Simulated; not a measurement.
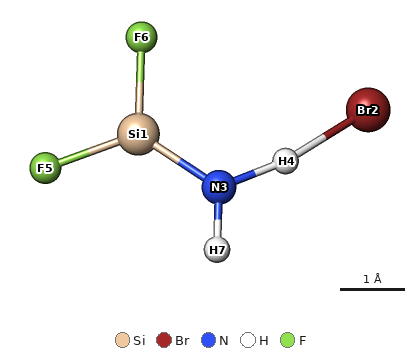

Fig. 1: The starting structure (ball-and-stick view, seen at a tilt; atoms are numbered from 1 in the order of the input).

**SiNH₂BrF₂: molecular dynamics (part 1 of 5)**

System: SiNH₂BrF₂.
Method: UKS B3LYP-D4/def2-mTZVP.

It belongs to a series of runs on one base structure; here: dynamics from the highest image of the converged band. Figures and captions count atoms from 1; the log counts them from 0 in places.

Input file:
```yaml
crystal:
  periodic: [false, false, false]
  atoms:
    - { symbol: Si, position_ang: [-1.017451, -0.147841, -0.070471] }
    - { symbol: Br, position_ang: [2.214747, 0.577449, 1.629802] }
    - { symbol: "N", position_ang: [0.476587, -0.179787, -0.655409] }
    - { symbol: H, position_ang: [1.318524, 0.02503, 0.159565] }
    - { symbol: F, position_ang: [-2.332857, 0.239465, -0.837605] }
    - { symbol: F, position_ang: [-1.377868, -0.542817, 1.392803] }
    - { symbol: H, position_ang: [0.718318, 0.028701, -1.618685] }
magnetization:
  spin_polarized: true
basis:
  gaussian: { orbitals: def2-mTZVP }
hamiltonian:
  xc: b3lyp
  dispersion: d4
md:
  timestep: 0.5
  n_steps: 200
  ensemble: nve
  temperature: 100.0
  initial_velocities: maxwell_boltzmann
  seed: 10214
```

Run on 4 threads of Arm Neoverse N1, 16 GiB of memory available, shared host.

Command:
```bash
dft run input.yaml --threads 4 --pin off --max-ram 5120MiB --backend cpu --events-out ev --progress --plain --runs-dir out
```

The program's output:
```
Engine: dft, aarch64-unknown-linux-gnu
Functional definition: B3LYP
  parameter a0 = 0.2
  parameter ax = 0.72
  parameter ac = 0.81
  exchange = (1 - a0 - ax)*slater_x + ax*b88_x + a0*exact_x
  correlation = (1 - ac)*vwn_rpa_c + ac*lyp_c
1128 factors; integrals over basis functions are off by at most 5.9e-4 eV
mean field evaluation 1: about -84876.4356 eV, gradient 5.4e1 eV
mean field evaluation 2: about -84847.7099 eV, gradient 9.0e1 eV
mean field evaluation 4: about -84886.5625 eV, gradient 8.8e0 eV
mean field evaluation 8: about -84886.7843 eV, gradient 4.5e-1 eV
mean field evaluation 16: about -84886.7852 eV, gradient 4.8e-5 eV
mean field -84886.78521784 eV, -3119.5318184259 hartree, gradient 4.8e-5 eV, S^2 0.000000; 0 other end points of the search recorded, 0 dependent functions left out
the calculation of the forces begins
reference -84886.78545510 eV, -3119.5318271450 hartree; 38, 38 occupied and 83, 83 virtual orbitals, 1128 factors
md step     0: t =     0.00 fs  T =   100.0 K  F+E_penalty+E_count = -84887.05037074 eV  E_kin = 0.064630 eV  conserved = -84886.98574074 eV  (31 SCF iters)
these checks for a lower state are left out or cut short: starts, cluster_reference, orbital_swaps, neighbouring_geometries, increment
1128 factors; integrals over basis functions are off by at most 5.9e-4 eV
mean field -84886.78445321 eV, -3119.5317903263 hartree, gradient 1.1e-5 eV, S^2 0.000000; 0 other end points of the search recorded, 0 dependent functions left out
the calculation of the forces begins
reference -84886.78469056 eV, -3119.5317990489 hartree; 38, 38 occupied and 83, 83 virtual orbitals, 1128 factors
md step     1: t =     0.50 fs  T =    98.6 K  F+E_penalty+E_count = -84887.04946978 eV  E_kin = 0.063746 eV  conserved = -84886.98572336 eV  (28 SCF iters)
[... from here on the SCF iterations and repeated set-up lines of each step are left out, up to the last step ...]
md step     2: t =     1.00 fs  T =    94.8 K  F+E_penalty+E_count = -84887.04692311 eV  E_kin = 0.061241 eV  conserved = -84886.98568195 eV  (28 SCF iters)
md step     3: t =     1.50 fs  T =    89.3 K  F+E_penalty+E_count = -84887.04337229 eV  E_kin = 0.057739 eV  conserved = -84886.98563322 eV  (27 SCF iters)
md step     4: t =     2.00 fs  T =    83.5 K  F+E_penalty+E_count = -84887.03957856 eV  E_kin = 0.053984 eV  conserved = -84886.98559436 eV  (27 SCF iters)
md step     5: t =     2.50 fs  T =    78.3 K  F+E_penalty+E_count = -84887.03615212 eV  E_kin = 0.050575 eV  conserved = -84886.98557720 eV  (28 SCF iters)
md step     6: t =     3.00 fs  T =    73.9 K  F+E_penalty+E_count = -84887.03336336 eV  E_kin = 0.047778 eV  conserved = -84886.98558516 eV  (28 SCF iters)
md step     7: t =     3.50 fs  T =    70.4 K  F+E_penalty+E_count = -84887.03108903 eV  E_kin = 0.045477 eV  conserved = -84886.98561232 eV  (28 SCF iters)
md step     8: t =     4.00 fs  T =    66.9 K  F+E_penalty+E_count = -84887.02890699 eV  E_kin = 0.043262 eV  conserved = -84886.98564508 eV  (28 SCF iters)
md step     9: t =     4.50 fs  T =    62.9 K  F+E_penalty+E_count = -84887.02631199 eV  E_kin = 0.040646 eV  conserved = -84886.98566639 eV  (28 SCF iters)
md step    10: t =     5.00 fs  T =    57.7 K  F+E_penalty+E_count = -84887.02298326 eV  E_kin = 0.037321 eV  conserved = -84886.98566214 eV  (28 SCF iters)
md step    11: t =     5.50 fs  T =    51.6 K  F+E_penalty+E_count = -84887.01899987 eV  E_kin = 0.033371 eV  conserved = -84886.98562865 eV  (28 SCF iters)
md step    12: t =     6.00 fs  T =    45.4 K  F+E_penalty+E_count = -84887.01489259 eV  E_kin = 0.029316 eV  conserved = -84886.98557659 eV  (28 SCF iters)
md step    13: t =     6.50 fs  T =    40.1 K  F+E_penalty+E_count = -84887.01147359 eV  E_kin = 0.025945 eV  conserved = -84886.98552812 eV  (27 SCF iters)
md step    14: t =     7.00 fs  T =    37.1 K  F+E_penalty+E_count = -84887.00949380 eV  E_kin = 0.023988 eV  conserved = -84886.98550627 eV  (25 SCF iters)
md step    15: t =     7.50 fs  T =    36.8 K  F+E_penalty+E_count = -84887.00929152 eV  E_kin = 0.023770 eV  conserved = -84886.98552189 eV  (27 SCF iters)
md step    16: t =     8.00 fs  T =    38.8 K  F+E_penalty+E_count = -84887.01062674 eV  E_kin = 0.025060 eV  conserved = -84886.98556711 eV  (27 SCF iters)
md step    17: t =     8.50 fs  T =    42.1 K  F+E_penalty+E_count = -84887.01279907 eV  E_kin = 0.027179 eV  conserved = -84886.98562027 eV  (27 SCF iters)
md step    18: t =     9.00 fs  T =    45.4 K  F+E_penalty+E_count = -84887.01497939 eV  E_kin = 0.029321 eV  conserved = -84886.98565802 eV  (28 SCF iters)
md step    19: t =     9.50 fs  T =    47.8 K  F+E_penalty+E_count = -84887.01656973 eV  E_kin = 0.030903 eV  conserved = -84886.98566706 eV  (28 SCF iters)
md step    20: t =    10.00 fs  T =    49.1 K  F+E_penalty+E_count = -84887.01741407 eV  E_kin = 0.031766 eV  conserved = -84886.98564849 eV  (28 SCF iters)
md step    21: t =    10.50 fs  T =    49.8 K  F+E_penalty+E_count = -84887.01778782 eV  E_kin = 0.032173 eV  conserved = -84886.98561470 eV  (28 SCF iters)
md step    22: t =    11.00 fs  T =    50.5 K  F+E_penalty+E_count = -84887.01820869 eV  E_kin = 0.032626 eV  conserved = -84886.98558271 eV  (31 SCF iters)
md step    23: t =    11.50 fs  T =    52.0 K  F+E_penalty+E_count = -84887.01917283 eV  E_kin = 0.033606 eV  conserved = -84886.98556705 eV  (28 SCF iters)
md step    24: t =    12.00 fs  T =    54.7 K  F+E_penalty+E_count = -84887.02092435 eV  E_kin = 0.035349 eV  conserved = -84886.98557533 eV  (28 SCF iters)
md step    25: t =    12.50 fs  T =    58.4 K  F+E_penalty+E_count = -84887.02333293 eV  E_kin = 0.037727 eV  conserved = -84886.98560633 eV  (28 SCF iters)
md step    26: t =    13.00 fs  T =    62.3 K  F+E_penalty+E_count = -84887.02591340 eV  E_kin = 0.040263 eV  conserved = -84886.98565024 eV  (29 SCF iters)
md step    27: t =    13.50 fs  T =    65.4 K  F+E_penalty+E_count = -84887.02798255 eV  E_kin = 0.042291 eV  conserved = -84886.98569122 eV  (28 SCF iters)
md step    28: t =    14.00 fs  T =    66.8 K  F+E_penalty+E_count = -84887.02890913 eV  E_kin = 0.043197 eV  conserved = -84886.98571249 eV  (28 SCF iters)
md step    29: t =    14.50 fs  T =    66.0 K  F+E_penalty+E_count = -84887.02837492 eV  E_kin = 0.042672 eV  conserved = -84886.98570329 eV  (28 SCF iters)
md step    30: t =    15.00 fs  T =    63.2 K  F+E_penalty+E_count = -84887.02653854 eV  E_kin = 0.040874 eV  conserved = -84886.98566492 eV  (28 SCF iters)
md step    31: t =    15.50 fs  T =    59.4 K  F+E_penalty+E_count = -84887.02400806 eV  E_kin = 0.038395 eV  conserved = -84886.98561276 eV  (29 SCF iters)
md step    32: t =    16.00 fs  T =    55.7 K  F+E_penalty+E_count = -84887.02159941 eV  E_kin = 0.036029 eV  conserved = -84886.98557033 eV  (29 SCF iters)
md step    33: t =    16.50 fs  T =    53.3 K  F+E_penalty+E_count = -84887.01997315 eV  E_kin = 0.034416 eV  conserved = -84886.98555741 eV  (30 SCF iters)
md step    34: t =    17.00 fs  T =    52.2 K  F+E_penalty+E_count = -84887.01933199 eV  E_kin = 0.033753 eV  conserved = -84886.98557874 eV  (28 SCF iters)
md step    35: t =    17.50 fs  T =    52.2 K  F+E_penalty+E_count = -84887.01934818 eV  E_kin = 0.033726 eV  conserved = -84886.98562169 eV  (28 SCF iters)
md step    36: t =    18.00 fs  T =    52.1 K  F+E_penalty+E_count = -84887.01935971 eV  E_kin = 0.033697 eV  conserved = -84886.98566314 eV  (28 SCF iters)
md step    37: t =    18.50 fs  T =    51.1 K  F+E_penalty+E_count = -84887.01872211 eV  E_kin = 0.033039 eV  conserved = -84886.98568304 eV  (28 SCF iters)
md step    38: t =    19.00 fs  T =    48.7 K  F+E_penalty+E_count = -84887.01712104 eV  E_kin = 0.031448 eV  conserved = -84886.98567306 eV  (28 SCF iters)
md step    39: t =    19.50 fs  T =    45.0 K  F+E_penalty+E_count = -84887.01470368 eV  E_kin = 0.029065 eV  conserved = -84886.98563903 eV  (28 SCF iters)
md step    40: t =    20.00 fs  T =    40.8 K  F+E_penalty+E_count = -84887.01199520 eV  E_kin = 0.026399 eV  conserved = -84886.98559579 eV  (28 SCF iters)
md step    41: t =    20.50 fs  T =    37.3 K  F+E_penalty+E_count = -84887.00966968 eV  E_kin = 0.024109 eV  conserved = -84886.98556039 eV  (28 SCF iters)
md step    42: t =    21.00 fs  T =    35.2 K  F+E_penalty+E_count = -84887.00828283 eV  E_kin = 0.022737 eV  conserved = -84886.98554577 eV  (28 SCF iters)
md step    43: t =    21.50 fs  T =    34.8 K  F+E_penalty+E_count = -84887.00806538 eV  E_kin = 0.022508 eV  conserved = -84886.98555723 eV  (28 SCF iters)
md step    44: t =    22.00 fs  T =    36.0 K  F+E_penalty+E_count = -84887.00883891 eV  E_kin = 0.023248 eV  conserved = -84886.98559089 eV  (34 SCF iters)
md step    45: t =    22.50 fs  T =    37.8 K  F+E_penalty+E_count = -84887.01007818 eV  E_kin = 0.024444 eV  conserved = -84886.98563460 eV  (28 SCF iters)
md step    46: t =    23.00 fs  T =    39.4 K  F+E_penalty+E_count = -84887.01110423 eV  E_kin = 0.025433 eV  conserved = -84886.98567131 eV  (28 SCF iters)
md step    47: t =    23.50 fs  T =    39.7 K  F+E_penalty+E_count = -84887.01135311 eV  E_kin = 0.025668 eV  conserved = -84886.98568508 eV  (28 SCF iters)
md step    48: t =    24.00 fs  T =    38.6 K  F+E_penalty+E_count = -84887.01062499 eV  E_kin = 0.024957 eV  conserved = -84886.98566754 eV  (28 SCF iters)
md step    49: t =    24.50 fs  T =    36.5 K  F+E_penalty+E_count = -84887.00920461 eV  E_kin = 0.023580 eV  conserved = -84886.98562442 eV  (28 SCF iters)
md step    50: t =    25.00 fs  T =    34.3 K  F+E_penalty+E_count = -84887.00776757 eV  E_kin = 0.022193 eV  conserved = -84886.98557476 eV  (28 SCF iters)
md step    51: t =    25.50 fs  T =    33.3 K  F+E_penalty+E_count = -84887.00708459 eV  E_kin = 0.021542 eV  conserved = -84886.98554263 eV  (29 SCF iters)
md step    52: t =    26.00 fs  T =    34.2 K  F+E_penalty+E_count = -84887.00765230 eV  E_kin = 0.022108 eV  conserved = -84886.98554425 eV  (28 SCF iters)
md step    53: t =    26.50 fs  T =    36.9 K  F+E_penalty+E_count = -84887.00944624 eV  E_kin = 0.023868 eV  conserved = -84886.98557849 eV  (28 SCF iters)
md step    54: t =    27.00 fs  T =    40.7 K  F+E_penalty+E_count = -84887.01193791 eV  E_kin = 0.026310 eV  conserved = -84886.98562770 eV  (29 SCF iters)
md step    55: t =    27.50 fs  T =    44.4 K  F+E_penalty+E_count = -84887.01436391 eV  E_kin = 0.028696 eV  conserved = -84886.98566805 eV  (29 SCF iters)
md step    56: t =    28.00 fs  T =    47.1 K  F+E_penalty+E_count = -84887.01609138 eV  E_kin = 0.030409 eV  conserved = -84886.98568240 eV  (29 SCF iters)
md step    57: t =    28.50 fs  T =    48.3 K  F+E_penalty+E_count = -84887.01688689 eV  E_kin = 0.031220 eV  conserved = -84886.98566718 eV  (29 SCF iters)
md step    58: t =    29.00 fs  T =    48.5 K  F+E_penalty+E_count = -84887.01697647 eV  E_kin = 0.031345 eV  conserved = -84886.98563197 eV  (29 SCF iters)
md step    59: t =    29.50 fs  T =    48.4 K  F+E_penalty+E_count = -84887.01690216 eV  E_kin = 0.031309 eV  conserved = -84886.98559328 eV  (29 SCF iters)
md step    60: t =    30.00 fs  T =    49.0 K  F+E_penalty+E_count = -84887.01726538 eV  E_kin = 0.031698 eV  conserved = -84886.98556745 eV  (29 SCF iters)
md step    61: t =    30.50 fs  T =    50.9 K  F+E_penalty+E_count = -84887.01846837 eV  E_kin = 0.032903 eV  conserved = -84886.98556509 eV  (28 SCF iters)
md step    62: t =    31.00 fs  T =    54.1 K  F+E_penalty+E_count = -84887.02054343 eV  E_kin = 0.034955 eV  conserved = -84886.98558856 eV  (28 SCF iters)
md step    63: t =    31.50 fs  T =    58.0 K  F+E_penalty+E_count = -84887.02311801 eV  E_kin = 0.037487 eV  conserved = -84886.98563066 eV  (28 SCF iters)
md step    64: t =    32.00 fs  T =    61.7 K  F+E_penalty+E_count = -84887.02552769 eV  E_kin = 0.039851 eV  conserved = -84886.98567695 eV  (29 SCF iters)
md step    65: t =    32.50 fs  T =    64.0 K  F+E_penalty+E_count = -84887.02704509 eV  E_kin = 0.041335 eV  conserved = -84886.98570980 eV  (28 SCF iters)
md step    66: t =    33.00 fs  T =    64.1 K  F+E_penalty+E_count = -84887.02715574 eV  E_kin = 0.041441 eV  conserved = -84886.98571504 eV  (29 SCF iters)
md step    67: t =    33.50 fs  T =    62.0 K  F+E_penalty+E_count = -84887.02577690 eV  E_kin = 0.040088 eV  conserved = -84886.98568884 eV  (28 SCF iters)
md step    68: t =    34.00 fs  T =    58.3 K  F+E_penalty+E_count = -84887.02331330 eV  E_kin = 0.037672 eV  conserved = -84886.98564143 eV  (33 SCF iters)
md step    69: t =    34.50 fs  T =    54.0 K  F+E_penalty+E_count = -84887.02049549 eV  E_kin = 0.034902 eV  conserved = -84886.98559395 eV  (28 SCF iters)
md step    70: t =    35.00 fs  T =    50.3 K  F+E_penalty+E_count = -84887.01805281 eV  E_kin = 0.032484 eV  conserved = -84886.98556841 eV  (29 SCF iters)
md step    71: t =    35.50 fs  T =    47.7 K  F+E_penalty+E_count = -84887.01637847 eV  E_kin = 0.030803 eV  conserved = -84886.98557511 eV  (28 SCF iters)
md step    72: t =    36.00 fs  T =    46.1 K  F+E_penalty+E_count = -84887.01537161 eV  E_kin = 0.029765 eV  conserved = -84886.98560702 eV  (28 SCF iters)
md step    73: t =    36.50 fs  T =    44.7 K  F+E_penalty+E_count = -84887.01454430 eV  E_kin = 0.028900 eV  conserved = -84886.98564404 eV  (29 SCF iters)
md step    74: t =    37.00 fs  T =    42.8 K  F+E_penalty+E_count = -84887.01332622 eV  E_kin = 0.027661 eV  conserved = -84886.98566495 eV  (29 SCF iters)
md step    75: t =    37.50 fs  T =    39.8 K  F+E_penalty+E_count = -84887.01139063 eV  E_kin = 0.025732 eV  conserved = -84886.98565818 eV  (29 SCF iters)
md step    76: t =    38.00 fs  T =    35.9 K  F+E_penalty+E_count = -84887.00883691 eV  E_kin = 0.023211 eV  conserved = -84886.98562580 eV  (29 SCF iters)
md step    77: t =    38.50 fs  T =    31.8 K  F+E_penalty+E_count = -84887.00616401 eV  E_kin = 0.020583 eV  conserved = -84886.98558055 eV  (29 SCF iters)
md step    78: t =    39.00 fs  T =    28.7 K  F+E_penalty+E_count = -84887.00407611 eV  E_kin = 0.018537 eV  conserved = -84886.98553922 eV  (28 SCF iters)
md step    79: t =    39.50 fs  T =    27.4 K  F+E_penalty+E_count = -84887.00322004 eV  E_kin = 0.017704 eV  conserved = -84886.98551625 eV  (28 SCF iters)
md step    80: t =    40.00 fs  T =    28.5 K  F+E_penalty+E_count = -84887.00395643 eV  E_kin = 0.018437 eV  conserved = -84886.98551964 eV  (27 SCF iters)
md step    81: t =    40.50 fs  T =    32.0 K  F+E_penalty+E_count = -84887.00623472 eV  E_kin = 0.020687 eV  conserved = -84886.98554803 eV  (29 SCF iters)
md step    82: t =    41.00 fs  T =    37.2 K  F+E_penalty+E_count = -84887.00960915 eV  E_kin = 0.024017 eV  conserved = -84886.98559228 eV  (29 SCF iters)
md step    83: t =    41.50 fs  T =    42.9 K  F+E_penalty+E_count = -84887.01338740 eV  E_kin = 0.027750 eV  conserved = -84886.98563699 eV  (29 SCF iters)
md step    84: t =    42.00 fs  T =    48.3 K  F+E_penalty+E_count = -84887.01687395 eV  E_kin = 0.031208 eV  conserved = -84886.98566556 eV  (29 SCF iters)
md step    85: t =    42.50 fs  T =    52.5 K  F+E_penalty+E_count = -84887.01962756 eV  E_kin = 0.033960 eV  conserved = -84886.98566714 eV  (28 SCF iters)
md step    86: t =    43.00 fs  T =    55.7 K  F+E_penalty+E_count = -84887.02162737 eV  E_kin = 0.035985 eV  conserved = -84886.98564245 eV  (28 SCF iters)
md step    87: t =    43.50 fs  T =    58.3 K  F+E_penalty+E_count = -84887.02325565 eV  E_kin = 0.037650 eV  conserved = -84886.98560573 eV  (29 SCF iters)
md step    88: t =    44.00 fs  T =    61.1 K  F+E_penalty+E_count = -84887.02507472 eV  E_kin = 0.039496 eV  conserved = -84886.98557901 eV  (28 SCF iters)
md step    89: t =    44.50 fs  T =    64.8 K  F+E_penalty+E_count = -84887.02748887 eV  E_kin = 0.041908 eV  conserved = -84886.98558048 eV  (28 SCF iters)
md step    90: t =    45.00 fs  T =    69.4 K  F+E_penalty+E_count = -84887.03046931 eV  E_kin = 0.044856 eV  conserved = -84886.98561346 eV  (29 SCF iters)
md step    91: t =    45.50 fs  T =    74.0 K  F+E_penalty+E_count = -84887.03350549 eV  E_kin = 0.047842 eV  conserved = -84886.98566399 eV  (28 SCF iters)
md step    92: t =    46.00 fs  T =    77.5 K  F+E_penalty+E_count = -84887.03581811 eV  E_kin = 0.050109 eV  conserved = -84886.98570888 eV  (32 SCF iters)
md step    93: t =    46.50 fs  T =    78.9 K  F+E_penalty+E_count = -84887.03671410 eV  E_kin = 0.050986 eV  conserved = -84886.98572817 eV  (28 SCF iters)
md step    94: t =    47.00 fs  T =    77.6 K  F+E_penalty+E_count = -84887.03589359 eV  E_kin = 0.050179 eV  conserved = -84886.98571466 eV  (28 SCF iters)
md step    95: t =    47.50 fs  T =    74.1 K  F+E_penalty+E_count = -84887.03356599 eV  E_kin = 0.047891 eV  conserved = -84886.98567508 eV  (28 SCF iters)
md step    96: t =    48.00 fs  T =    69.2 K  F+E_penalty+E_count = -84887.03034934 eV  E_kin = 0.044724 eV  conserved = -84886.98562532 eV  (28 SCF iters)
md step    97: t =    48.50 fs  T =    64.1 K  F+E_penalty+E_count = -84887.02702418 eV  E_kin = 0.041441 eV  conserved = -84886.98558319 eV  (28 SCF iters)
md step    98: t =    49.00 fs  T =    59.9 K  F+E_penalty+E_count = -84887.02425350 eV  E_kin = 0.038691 eV  conserved = -84886.98556217 eV  (28 SCF iters)
md step    99: t =    49.50 fs  T =    56.9 K  F+E_penalty+E_count = -84887.02236894 eV  E_kin = 0.036801 eV  conserved = -84886.98556754 eV  (28 SCF iters)
md step   100: t =    50.00 fs  T =    55.2 K  F+E_penalty+E_count = -84887.02128734 eV  E_kin = 0.035692 eV  conserved = -84886.98559497 eV  (28 SCF iters)
md step   101: t =    50.50 fs  T =    54.1 K  F+E_penalty+E_count = -84887.02058064 eV  E_kin = 0.034949 eV  conserved = -84886.98563167 eV  (29 SCF iters)
md step   102: t =    51.00 fs  T =    52.6 K  F+E_penalty+E_count = -84887.01968049 eV  E_kin = 0.034020 eV  conserved = -84886.98566002 eV  (28 SCF iters)
md step   103: t =    51.50 fs  T =    50.3 K  F+E_penalty+E_count = -84887.01815527 eV  E_kin = 0.032491 eV  conserved = -84886.98566407 eV  (29 SCF iters)
md step   104: t =    52.00 fs  T =    46.9 K  F+E_penalty+E_count = -84887.01595593 eV  E_kin = 0.030319 eV  conserved = -84886.98563734 eV  (28 SCF iters)
md step   105: t =    52.50 fs  T =    43.2 K  F+E_penalty+E_count = -84887.01351084 eV  E_kin = 0.027923 eV  conserved = -84886.98558817 eV  (28 SCF iters)
md step   106: t =    53.00 fs  T =    40.3 K  F+E_penalty+E_count = -84887.01159055 eV  E_kin = 0.026052 eV  conserved = -84886.98553814 eV  (28 SCF iters)
md step   107: t =    53.50 fs  T =    39.4 K  F+E_penalty+E_count = -84887.01097095 eV  E_kin = 0.025459 eV  conserved = -84886.98551232 eV  (27 SCF iters)
md step   108: t =    54.00 fs  T =    41.0 K  F+E_penalty+E_count = -84887.01204975 eV  E_kin = 0.026525 eV  conserved = -84886.98552503 eV  (27 SCF iters)
md step   109: t =    54.50 fs  T =    45.0 K  F+E_penalty+E_count = -84887.01462911 eV  E_kin = 0.029058 eV  conserved = -84886.98557101 eV  (27 SCF iters)
md step   110: t =    55.00 fs  T =    50.1 K  F+E_penalty+E_count = -84887.01799521 eV  E_kin = 0.032367 eV  conserved = -84886.98562858 eV  (28 SCF iters)
md step   111: t =    55.50 fs  T =    55.0 K  F+E_penalty+E_count = -84887.02124957 eV  E_kin = 0.035578 eV  conserved = -84886.98567206 eV  (28 SCF iters)
md step   112: t =    56.00 fs  T =    58.8 K  F+E_penalty+E_count = -84887.02370433 eV  E_kin = 0.038019 eV  conserved = -84886.98568511 eV  (27 SCF iters)
md step   113: t =    56.50 fs  T =    61.1 K  F+E_penalty+E_count = -84887.02513944 eV  E_kin = 0.039473 eV  conserved = -84886.98566686 eV  (29 SCF iters)
```

The B3LYP-D4/def2-mTZVP dynamics run behind this (7 atoms in its input) took 15 min of wall time on 4 threads of Arm Neoverse N1. The machine was shared, and the program was a development build.
